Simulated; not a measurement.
# Ge2As3: a trial structure relaxed

Aim: relax Ge2As3 from this start, A-type sesquioxide type (P-3m1, No. 164), and see where it ends.

Program: an electronic-structure code. Level of theory: DFT PBE, scalar-relativistic, plane waves, PAW. These are calculated values, not measurements.

1 further run of the same task is left out (it didn't finish).

### Step 1. The system as given

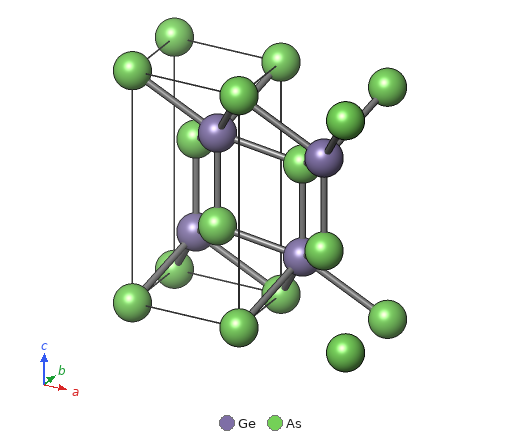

Start, viewed slightly off an axis; germanium purple, arsenic green. 2×1×1 cells are drawn. Atoms on the faces are drawn again on the opposite ones.

Structure file:

```cif
data_structure
_symmetry_space_group_name_H-M 'P 1'
_symmetry_Int_Tables_number 1
_cell_length_a 4.1415
_cell_length_b 4.1415
_cell_length_c 6.4434
_cell_angle_alpha 90.000
_cell_angle_beta 90.000
_cell_angle_gamma 120.000
_cell_volume 95.71
loop_
_atom_site_label
_atom_site_type_symbol
_atom_site_fract_x
_atom_site_fract_y
_atom_site_fract_z
_atom_site_occupancy
Ge1 Ge 0.33333 0.66667 0.24500 1
Ge2 Ge 0.66667 0.33333 0.75500 1
As1 As 0.00000 0.00000 0.00000 1
As2 As 0.33333 0.66667 0.64500 1
As3 As 0.66667 0.33333 0.35500 1
```

### Step 2. A first look at the start

File input.yaml:

```yaml
crystal:
  lattice:
    - [4.1414583154, 0.0, 0.0]
    - [-2.0707291577, 3.5866081099, 0.0]
    - [0.0, 0.0, 6.4434364146]
  atoms:
    - { symbol: Ge, position: [0.3333333333, 0.6666666667, 0.245] }
    - { symbol: Ge, position: [0.6666666667, 0.3333333333, 0.755] }
    - { symbol: As, position: [0.0, 0.0, 0.0] }
    - { symbol: As, position: [0.3333333333, 0.6666666667, 0.645] }
    - { symbol: As, position: [0.6666666667, 0.3333333333, 0.355] }
basis:
  ecutwfc: 420
kpoints:
  mp_grid: { grid: [6, 6, 4] }
hamiltonian:
  xc: pbe
scf:
  occupations: { method: gaussian, width: 0.1 }
  lower_state_search: "off"
output:
  forces: true
  stress: true
  eigenvalues: true
```

Run with:

```
$ dft run input.yaml --threads 1 --pin off --max-ram 2560MiB --backend cpu --events-out ev --progress --plain --runs-dir out
```

The program printed (excerpt; [...] marks lines left out):

```text
Warning: RAYON_NUM_THREADS=1 ignored (pool sized by the plan → 1); use --threads N
[...]
Pseudopotentials: kind: paw
Pseudopotential: Ge, paw, valence charge 14, recommended cutoff 420 eV (normal), Ge.paw
Pseudopotential: As, paw, valence charge 15, recommended cutoff 420 eV (normal), As.paw
Functional definition: PBE
[...]
Crystal: 5 atoms, lattice volume = 95.709 Å³
Basis set: ecut = 420 eV, 1833 PW (Γ), exchange–correlation on 60×60×90 points (8 copies of the dense FFT grid, shifted against one another)
Bands: 44, of which v1, the nominal top of the filled ones, is band 37 counted from 1 (36 counted from 0)
Symmetry: 12 space group operations
Space group: P-3m1 (ITA 164), of the structure as read, at distance tolerance 4.6e-5 Å
[...]
SCF converged after 8 iterations
Free energy (F): -23155.779840 eV
[...]
E sigma→0 (E₀):  -23155.766807 eV
Entropy (-TS):   -0.026066 eV (-5.213 meV/atom)
Fermi energy:    11.731490 eV
[...]
--- Forces (eV/Å), atoms counted from 1 ---
  atom   1  Ge    -0.00000000     0.00000000    -1.61497614
  atom   2  Ge     0.00000000    -0.00000000     1.61497614
  atom   3  As     0.00000000     0.00000000     0.00000000
  atom   4  As     0.00000000     0.00000000     0.07826750
  atom   5  As    -0.00000000    -0.00000000    -0.07826750
[...]
--- Stress (GPa, compression-positive) ---
       13.330696      -0.000000       0.000000
        0.000000      13.330696       0.000000
        0.000000       0.000000      10.931030
  P = ⅓ Tr σ = 12.5308 GPa (125.308 kbar)
--- Band table (eV; the first three rows and the last of 24) ---
[...]
```

Run time: 6.3 s. Hardware: 1 thread of Intel Xeon Platinum 8259CL at 2.50GHz (Skylake/Cascade Lake), shared host; peak memory 0.46 GiB.

The probe gives pressure 12.5 GPa, largest force 1.61 eV/Å, gap on this mesh none (metal). Stress or forces are large, so a loose relaxation on a coarse mesh comes first.

(Part 1 of 3 ends here.)
